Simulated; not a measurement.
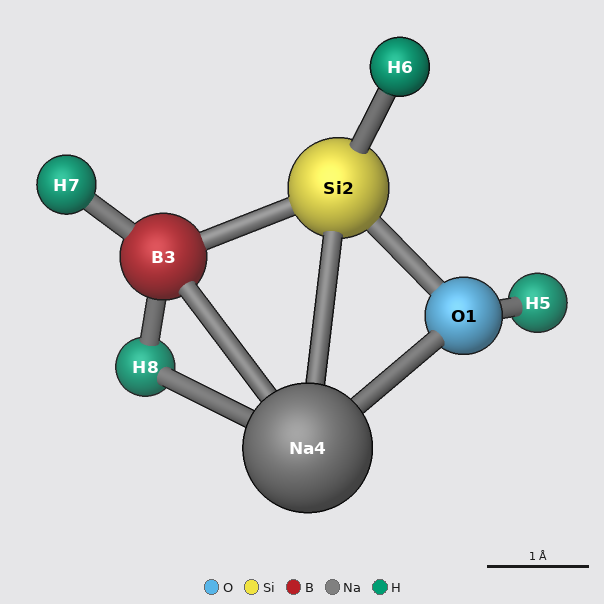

Atoms carry their numbers in the input. Computed geometry: PBE-D4/def2-SVP optimisation. No frequency run is at hand to confirm it as a minimum.

List the bonds and their lengths.

| bond | length (Å) |
| --- | --- |
| O1–Si2 | 1.780 |
| O1–Na4 | 2.251 |
| O1–H5 | 0.973 |
| Si2–B3 | 1.873 |
| Si2–Na4 | 2.785 |
| Si2–H6 | 1.510 |
| B3–Na4 | 2.614 |
| B3–H7 | 1.217 |
| B3–H8 | 1.237 |
| Na4–H8 | 2.426 |

Cost: the calculation behind this (8 atoms in its input) took 11 s on 2 threads of AMD EPYC 9B45. The host was shared with other jobs. The program was a development build.
